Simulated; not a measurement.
CH₆AsGaO

```xyz
10

C     0.4560   -1.1550    1.5243
As   -1.2276    0.6516   -2.1464
Ga    0.2789    1.2696   -0.3020
O     0.8506   -0.7170    0.4640
H     1.7259    1.7798   -0.6564
H    -0.4118    1.6835    1.0675
H    -1.9644   -0.3898   -1.2966
H    -0.2510   -0.3911   -2.6967
H     0.7270   -2.1837    1.8417
H    -0.1837   -0.5479    2.2006
```

Geometry: B3LYP-D3(BJ)/def2-SVP.

These are results of an electronic-structure code, the program, isolated molecule in a Gaussian basis; Kohn-Sham density functional theory, functional PBE0, not measurements.

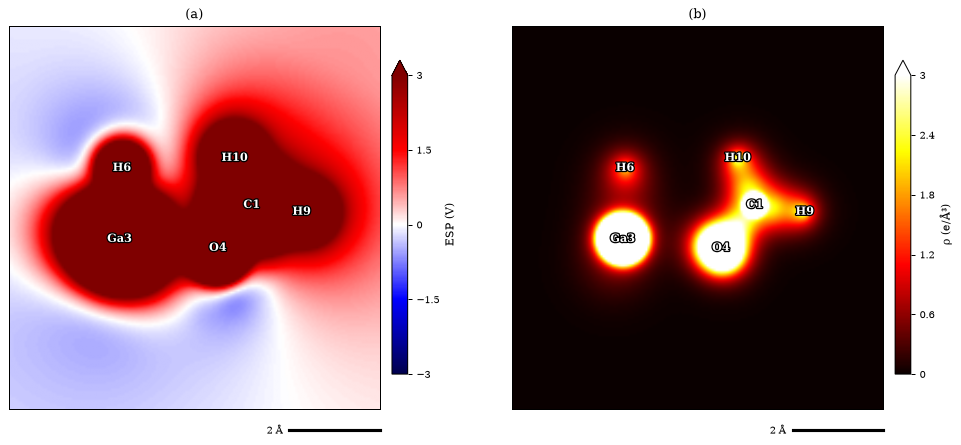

Figure 1. (a) electrostatic potential; (b) total electron density on the plane of atoms H9, C1 and H10.

Question: Describe what can be read from this map.

Answer:
- The plane passes through C, Ga, O and H nuclei.
- C–O (1.21 Å): ρ is about 3.3 e/Å³ halfway.
- Ga–O (2.20 Å): the density is about 0.33 e/Å³ at the midpoint.
- C–H (1.11 Å): the density is about 2.1 e/Å³ at the midpoint.
- Ga–H (1.59 Å): the density is about 0.93 e/Å³ at the midpoint.
- Outside the dense part of the molecule the potential is most negative (−0.7 V) near O4.

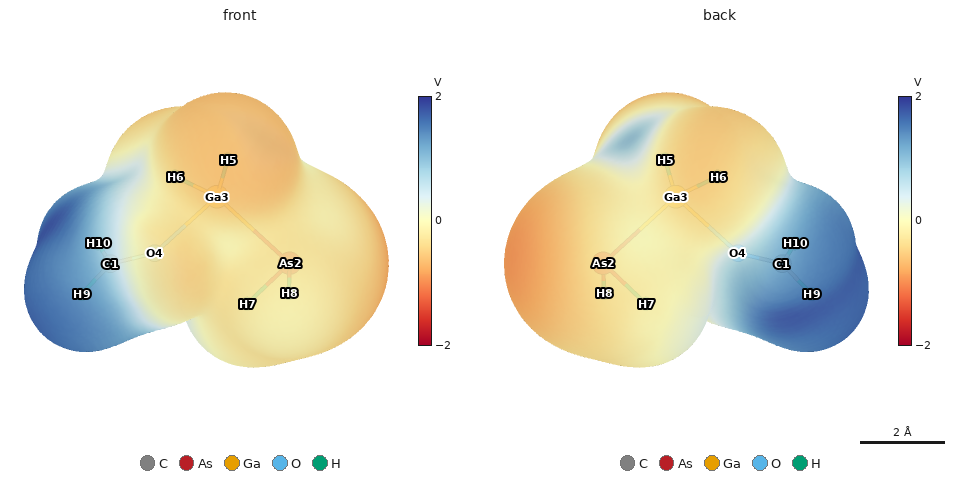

Figure 2. The molecular electrostatic potential painted on the density surface at 0.001 e/bohr³, seen across its widest extent and from behind; the colour scale runs from red (negative) to blue (positive).

Question: Which sites attract a positive test charge, and which a negative one?

Answer: A positive charge is drawn to the negative regions and a negative charge to the positive ones. The most negative region (about −0.9 V) lies over As2, the most positive (about +1.8 V) over the π face of C1.

Question: What dipole moment does the calculation give?

Answer: Its dipole moment is 4.98 D.

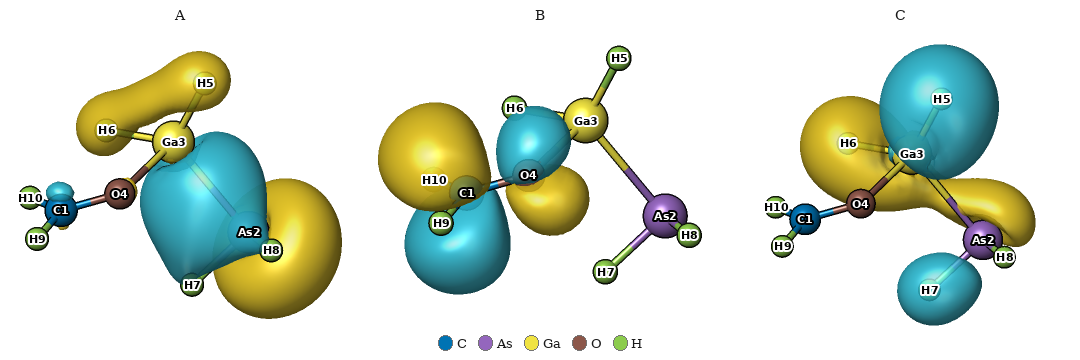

Figure 3. Three frontier orbitals at ±0.1 Å⁻³ᐟ² (yellow and cyan are the two phases), in no order.

Question: Which picture is the HOMO−1, the HOMO and the LUMO?

Answer: C is the HOMO−1 (−8.01 eV). Its weight (Hirshfeld) is mainly on Ga3 (30 %), H5 (30 %), H6 (15 %) and As2 (10 %). A is the HOMO (−6.51 eV). Its weight (Hirshfeld) is mainly on As2 (65 %) and Ga3 (20 %). B is the LUMO (−2.75 eV). It lies mainly on C1 (50 %), O4 (30 %), H9 (5 %) and H10 (5 %); π-antibonding (π*) across C1–O4.

Question: What is the HOMO–LUMO gap?

Answer: 3.76 eV between the orbital energies.

The run behind this (10 atoms in its input) took 22 s of wall time on 2 threads of Intel Xeon at 2.5 GHz (Skylake/Cascade Lake). Launch command: `dft run input.yaml --threads 2 --pin off --max-ram 4350MiB --events-out events.jsonl --progress --plain --runs-dir runs`. The host was shared with other jobs. The program was a development build.
